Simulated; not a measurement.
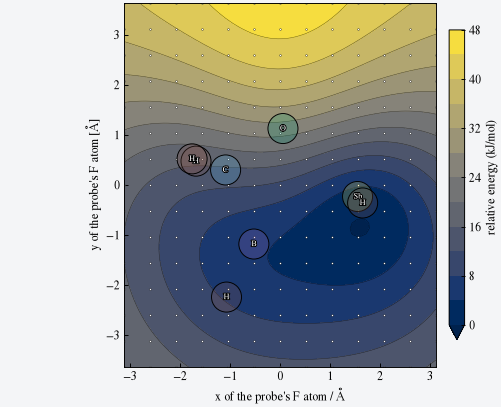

Energy landscape of CH₄BOSb (SMILES [BH]1C[O][SbH]1) with the probe F-. The probe is moved over a plane parallel to the molecule's main plane, 4.01 Å above it. Coordinates scanned: (1) x of the probe's F atom; (2) y of the probe's F atom. Nothing is relaxed (molecule and probe rigid). The grid has 13 × 15 points. Energies: kJ/mol, counted from the lowest grid point. Theory: RHF/def2-SVPD.

In the figure: filled contours, dots at the grid points, labelled circles for the molecule's atoms, projected on the plane. Between grid points the surface is interpolated. 

### Summarise what can be read from the map.

The lowest grid point is at x of the probe's F atom = 1.56 Å, y of the probe's F atom = −1.04 Å [nearest 1 H at 2.40 Å]. It is the only kind of minimum in the scanned range. The highest grid point, x of the probe's F atom = 0.00 Å, y of the probe's F atom = 3.64 Å, lies 46.4 kJ/mol above the lowest. Fitted over the points near the minimum, the curvatures are about 0.088 and 0.12 eV/Å² along the soft and the stiff direction.

The whole map (195 points run) took 27 min on 1 thread of Intel(R) Xeon(R) Platinum 8259CL CPU @ 2.50GHz (Skylake/Cascade Lake) (shared host).
